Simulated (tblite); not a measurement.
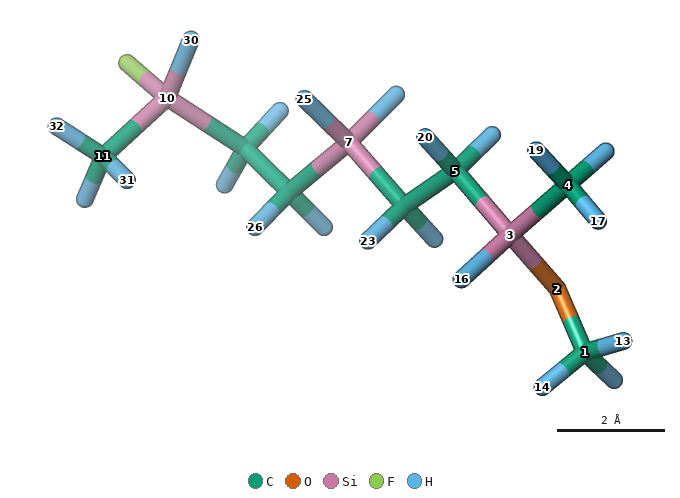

Figure 1. The input geometry (stick view, seen at a tilt; atoms are numbered from 1 in the order of the input).

# Geometry relaxation, with input and output: C7H21FOSi3 (part 1 of 2)

The run: geometry relaxation of C7H21FOSi3. Method and program: GFN2-xTB geometry optimisation, gas phase (tblite 0.8.0).

**Input file**
```
{"job": {"xc": "GFN2-xTB", "basis": "xTB", "kind": "relax"}, "charge": 0, "multiplicity": 1}
C     -4.968900    -1.717200    -0.320900
O     -3.997500    -0.872200     0.255400
Si    -3.344800     0.362900    -0.646800
C     -4.541600     1.792300    -0.845900
C     -1.723200     0.981100     0.092100
C     -0.647100    -0.096600     0.256800
Si     0.980800     0.512700     0.984600
C      2.213400    -0.906500     1.161500
C      3.549300    -0.614800     1.855000
Si     4.821500     0.393200     0.914800
C      5.249000    -0.375900    -0.717500
F      6.152300     0.434400     1.809500
H     -5.877600    -1.143200    -0.584000
H     -4.576900    -2.242700    -1.197700
H     -5.273100    -2.455700     0.423500
H     -3.063800    -0.178300    -1.986000
H     -5.469900     1.461300    -1.308600
H     -4.793600     2.210400     0.136300
H     -4.109100     2.580400    -1.449700
H     -1.341200     1.785400    -0.558100
H     -1.950500     1.450000     1.059000
H     -1.023500    -0.893700     0.907800
H     -0.417600    -0.551300    -0.698300
H      0.735100     1.108800     2.320600
H      1.564500     1.546000     0.098300
H      2.376300    -1.337600     0.168100
H      1.699200    -1.686600     1.738300
H      4.019100    -1.571800     2.090200
H      3.363600    -0.118700     2.815600
H      4.344400     1.784300     0.723700
H      4.388900    -0.405400    -1.379400
H      6.034600     0.195500    -1.222300
H      5.610600    -1.398800    -0.587300
```

The first line tells a small driver script what to run in tblite; the rest is the geometry in Å.

Run on 1 CPU thread, shared host.

Run as:
```bash
OMP_NUM_THREADS=1 python <driver script> task.json out
```

**Log**
```
step      E/eV     max force
  0   -1081.82590    1.298
  1   -1081.89960    0.480
  2   -1081.92532    0.296
  3   -1081.94409    0.332
  4   -1081.96335    0.297
  5   -1081.97436    0.233
  6   -1081.98188    0.175
  7   -1081.98768    0.165
  8   -1081.99348    0.172
  9   -1081.99892    0.184
 10   -1082.00337    0.140
 11   -1082.00666    0.107
 12   -1082.00951    0.128
 13   -1082.01253    0.133
 14   -1082.01574    0.164
 15   -1082.01922    0.172
 16   -1082.02327    0.149
 17   -1082.02772    0.161
 18   -1082.03193    0.142
 19   -1082.03561    0.098
 20   -1082.03884    0.109
 21   -1082.04193    0.127
 22   -1082.04482    0.102
 23   -1082.04705    0.085
 24   -1082.04869    0.073
 25   -1082.05003    0.072
 26   -1082.05114    0.066
 27   -1082.05206    0.053
 28   -1082.05281    0.048
 29   -1082.05348    0.051
 30   -1082.05413    0.049
 31   -1082.05472    0.049
 32   -1082.05522    0.042
 33   -1082.05567    0.041
 34   -1082.05615    0.041
 35   -1082.05669    0.045
 36   -1082.05721    0.045
 37   -1082.05759    0.034
 38   -1082.05759    0.034
 39   -1082.05772    0.024
 40   -1082.05798    0.021
 41   -1082.05805    0.019
 42   -1082.05827    0.019
 43   -1082.05841    0.025
 44   -1082.05861    0.031
 45   -1082.05883    0.033
 46   -1082.05911    0.032
 47   -1082.05940    0.032
 48   -1082.05971    0.032
 49   -1082.05999    0.029
 50   -1082.06027    0.032
 51   -1082.06058    0.038
 52   -1082.06097    0.057
 53   -1082.06142    0.062
 54   -1082.06184    0.043
 55   -1082.06219    0.034
 56   -1082.06250    0.036
 57   -1082.06281    0.041
 58   -1082.06312    0.038
 59   -1082.06341    0.029
 60   -1082.06368    0.041
 61   -1082.06397    0.042
 62   -1082.06426    0.028
 63   -1082.06449    0.025
 64   -1082.06468    0.026
 65   -1082.06484    0.033
 66   -1082.06500    0.031
 67   -1082.06514    0.026
 68   -1082.06528    0.025
 69   -1082.06544    0.032
 70   -1082.06563    0.039
 71   -1082.06583    0.028
 72   -1082.06598    0.023
 73   -1082.06610    0.023
 74   -1082.06624    0.041
 75   -1082.06644    0.049
 76   -1082.06666    0.038
 77   -1082.06686    0.030
 78   -1082.06706    0.030
 79   -1082.06730    0.042
 80   -1082.06758    0.048
 81   -1082.06787    0.033
 82   -1082.06810    0.027
 83   -1082.06831    0.029
 84   -1082.06854    0.037
 85   -1082.06876    0.033
 86   -1082.06893    0.026
 87   -1082.06905    0.021
 88   -1082.06916    0.023
 89   -1082.06929    0.022
 90   -1082.06941    0.019
 91   -1082.06950    0.016
 92   -1082.06956    0.014
 93   -1082.06962    0.013
 94   -1082.06968    0.014
 95   -1082.06974    0.013
 96   -1082.06979    0.016
 97   -1082.06984    0.016
 98   -1082.06990    0.019
 99   -1082.06998    0.017
100   -1082.07005    0.014
101   -1082.07010    0.017
102   -1082.07016    0.019
103   -1082.07022    0.018
104   -1082.07029    0.021
105   -1082.07039    0.019
106   -1082.07050    0.029
107   -1082.07060    0.028
108   -1082.07068    0.019
109   -1082.07075    0.019
110   -1082.07082    0.019
111   -1082.07089    0.025
112   -1082.07095    0.019
113   -1082.07101    0.018
114   -1082.07108    0.016
115   -1082.07116    0.028
116   -1082.07125    0.031
117   -1082.07132    0.020
118   -1082.07138    0.017
119   -1082.07144    0.014
120   -1082.07150    0.023
121   -1082.07157    0.023
122   -1082.07163    0.016
123   -1082.07169    0.019
124   -1082.07175    0.017
125   -1082.07181    0.017
126   -1082.07187    0.014
127   -1082.07192    0.015
128   -1082.07195    0.011
129   -1082.07197    0.011
130   -1082.07199    0.010
131   -1082.07201    0.008
132   -1082.07203    0.008
133   -1082.07205    0.010
134   -1082.07208    0.016
135   -1082.07213    0.019
136   -1082.07218    0.016
137   -1082.07224    0.014
138   -1082.07230    0.015
139   -1082.07236    0.019
140   -1082.07242    0.021
141   -1082.07250    0.015
142   -1082.07256    0.012
143   -1082.07262    0.017
144   -1082.07268    0.023
145   -1082.07278    0.024
146   -1082.07291    0.025
147   -1082.07306    0.024
148   -1082.07320    0.021
149   -1082.07333    0.025
150   -1082.07346    0.026
151   -1082.07357    0.023
152   -1082.07370    0.021
153   -1082.07381    0.020
154   -1082.07390    0.017
155   -1082.07401    0.019
156   -1082.07410    0.015
157   -1082.07417    0.012
158   -1082.07422    0.014
159   -1082.07427    0.015
160   -1082.07432    0.015
161   -1082.07437    0.015
162   -1082.07441    0.013
163   -1082.07445    0.011
164   -1082.07449    0.012
165   -1082.07452    0.009
166   -1082.07455    0.009
167   -1082.07458    0.011
168   -1082.07460    0.010
169   -1082.07461    0.007
170   -1082.07464    0.009
171   -1082.07466    0.011
172   -1082.07470    0.016
173   -1082.07475    0.016
174   -1082.07478    0.011
175   -1082.07481    0.010
176   -1082.07484    0.011
177   -1082.07487    0.014
178   -1082.07489    0.011
179   -1082.07491    0.007
180   -1082.07492    0.006
181   -1082.07493    0.009
182   -1082.07495    0.011
183   -1082.07496    0.009
184   -1082.07497    0.007
185   -1082.07498    0.006
186   -1082.07499    0.006
187   -1082.07500    0.007
188   -1082.07501    0.008
189   -1082.07503    0.008
190   -1082.07505    0.012
191   -1082.07506    0.014
192   -1082.07508    0.012
193   -1082.07510    0.009
194   -1082.07512    0.007
195   -1082.07513    0.007
196   -1082.07514    0.007
197   -1082.07515    0.007
198   -1082.07517    0.007
199   -1082.07518    0.007
200   -1082.07519    0.007
201   -1082.07520    0.006
202   -1082.07521    0.006
203   -1082.07522    0.007
204   -1082.07523    0.006
205   -1082.07524    0.008
206   -1082.07525    0.006
207   -1082.07526    0.007
208   -1082.07527    0.007
209   -1082.07528    0.007
210   -1082.07529    0.007
211   -1082.07530    0.006
212   -1082.07531    0.007
213   -1082.07532    0.009
214   -1082.07534    0.009
215   -1082.07535    0.007
216   -1082.07536    0.009
217   -1082.07537    0.008
218   -1082.07539    0.009
219   -1082.07541    0.010
220   -1082.07542    0.010
221   -1082.07544    0.010
222   -1082.07546    0.008
223   -1082.07548    0.010
224   -1082.07550    0.011
225   -1082.07553    0.012
226   -1082.07557    0.012
227   -1082.07560    0.010
228   -1082.07562    0.009
229   -1082.07564    0.011
230   -1082.07565    0.011
231   -1082.07566    0.006
232   -1082.07567    0.006
233   -1082.07568    0.005
234   -1082.07569    0.007
235   -1082.07569    0.006
236   -1082.07570    0.005
237   -1082.07571    0.005
238   -1082.07571    0.005
239   -1082.07572    0.004
240   -1082.07572    0.004
241   -1082.07573    0.004
242   -1082.07573    0.005
243   -1082.07574    0.005
244   -1082.07574    0.005
245   -1082.07575    0.005
246   -1082.07576    0.005
247   -1082.07576    0.005
248   -1082.07577    0.005
249   -1082.07577    0.005
250   -1082.07578    0.006
251   -1082.07579    0.005
252   -1082.07579    0.005
253   -1082.07580    0.005
254   -1082.07580    0.005
255   -1082.07581    0.007
256   -1082.07582    0.007
257   -1082.07583    0.005
258   -1082.07583    0.005
259   -1082.07584    0.005
260   -1082.07584    0.006
261   -1082.07585    0.006
262   -1082.07586    0.006
263   -1082.07587    0.005
264   -1082.07588    0.006
265   -1082.07589    0.007
266   -1082.07590    0.008
267   -1082.07591    0.006
268   -1082.07592    0.005
269   -1082.07592    0.006
270   -1082.07593    0.005
271   -1082.07594    0.005
272   -1082.07595    0.005
273   -1082.07595    0.005
274   -1082.07596    0.005
275   -1082.07597    0.005
276   -1082.07597    0.005
277   -1082.07598    0.007
278   -1082.07599    0.007
279   -1082.07599    0.006
280   -1082.07600    0.005
281   -1082.07601    0.005
282   -1082.07601    0.006
283   -1082.07602    0.006
284   -1082.07603    0.006
285   -1082.07604    0.005
286   -1082.07604    0.005
287   -1082.07605    0.007
288   -1082.07606    0.008
289   -1082.07607    0.006
290   -1082.07608    0.006
291   -1082.07609    0.006
292   -1082.07610    0.007
293   -1082.07611    0.006
294   -1082.07612    0.007
295   -1082.07613    0.007
296   -1082.07615    0.006
297   -1082.07616    0.007
298   -1082.07617    0.007
299   -1082.07618    0.008
300   -1082.07619    0.005
301   -1082.07620    0.005
302   -1082.07620    0.005
303   -1082.07621    0.007
304   -1082.07622    0.005
305   -1082.07622    0.006
306   -1082.07623    0.005
307   -1082.07623    0.006
308   -1082.07624    0.006
309   -1082.07625    0.006
310   -1082.07626    0.009
311   -1082.07627    0.006
312   -1082.07628    0.007
313   -1082.07629    0.006
314   -1082.07630    0.007
315   -1082.07631    0.006
316   -1082.07631    0.006
317   -1082.07632    0.006
318   -1082.07633    0.005
319   -1082.07633    0.006
320   -1082.07634    0.006
321   -1082.07635    0.007
322   -1082.07636    0.006
323   -1082.07636    0.005
324   -1082.07637    0.005
325   -1082.07638    0.006
326   -1082.07639    0.007
327   -1082.07640    0.008
328   -1082.07642    0.010
329   -1082.07643    0.011
330   -1082.07644    0.007
331   -1082.07645    0.005
332   -1082.07646    0.005
333   -1082.07646    0.006
334   -1082.07647    0.006
335   -1082.07647    0.006
336   -1082.07648    0.004
337   -1082.07648    0.005
338   -1082.07649    0.005
339   -1082.07649    0.003
```

**Trajectory as extended XYZ (Å, eV, eV/Å), 7 of the 12 frames kept, from step=0 to step=339**
```
33
Properties=species:S:1:pos:R:3:forces:R:3 step=0 energy=-1081.82590
C    -4.9689   -1.7172   -0.3209   -0.3430   0.1810   0.3530
O    -3.9975   -0.8722    0.2554    0.1220   0.2640  -0.6680
Si   -3.3448    0.3629   -0.6468    0.0750  -0.8660   0.0020
C    -4.5416    1.7923   -0.8459   -0.4310   0.2750   0.3490
C    -1.7232    0.9811    0.0921    0.1900   0.1640   0.2220
C    -0.6471   -0.0966    0.2568   -0.1670  -0.0580   0.3570
Si    0.9808    0.5127    0.9846    0.3090   0.9100   0.3210
C     2.2134   -0.9065    1.1615   -0.0520  -0.3610   0.0510
C     3.5493   -0.6148    1.8550   -0.3060  -0.1190   0.2400
Si    4.8215    0.3932    0.9148   -0.8450   0.9850  -0.0330
C     5.2490   -0.3759   -0.7175    0.4700  -0.3330  -0.7280
F     6.1523    0.4344    1.8095    0.3490   0.0680   0.2590
H    -5.8776   -1.1432   -0.5840    0.4300  -0.1930  -0.1080
H    -4.5769   -2.2427   -1.1977   -0.0900   0.2040   0.0670
H    -5.2731   -2.4557    0.4235    0.1710   0.0030   0.0680
H    -3.0638   -0.1783   -1.9860    0.0300  -0.0710  -0.1120
H    -5.4699    1.4613   -1.3086    0.0590   0.1530  -0.0050
H    -4.7936    2.2104    0.1363    0.0060  -0.0050  -0.3170
H    -4.1091    2.5804   -1.4497   -0.1090   0.0560  -0.0120
H    -1.3412    1.7854   -0.5581   -0.1180  -0.3020   0.2660
H    -1.9505    1.4500    1.0590    0.2980  -0.1170  -0.1480
H    -1.0235   -0.8937    0.9078   -0.1450   0.0780  -0.1980
H    -0.4176   -0.5513   -0.6983   -0.2200  -0.1280  -0.3110
H     0.7351    1.1088    2.3206    0.0390  -0.0620  -0.1800
H     1.5645    1.5460    0.0983   -0.0860  -0.0790   0.0960
H     2.3763   -1.3376    0.1681    0.1890  -0.0050   0.1360
H     1.6992   -1.6866    1.7383    0.1090  -0.0060  -0.0530
H     4.0191   -1.5718    2.0902    0.0020  -0.1220   0.1310
H     3.3636   -0.1187    2.8156   -0.0910  -0.1490  -0.1210
H     4.3444    1.7843    0.7237    0.2950  -0.2740   0.1540
H     4.3889   -0.4054   -1.3794    0.0480  -0.0260  -0.0080
H     6.0346    0.1955   -1.2223   -0.1620  -0.2080   0.0560
H     5.6106   -1.3988   -0.5873   -0.0260   0.1400  -0.1290
```

Time and hardware: the GFN2-xTB geometry optimisation behind this (33 atoms in its input) took 5.1 s of wall time on one thread of Intel Xeon 6985P-C. The machine was shared, so the time is rough.
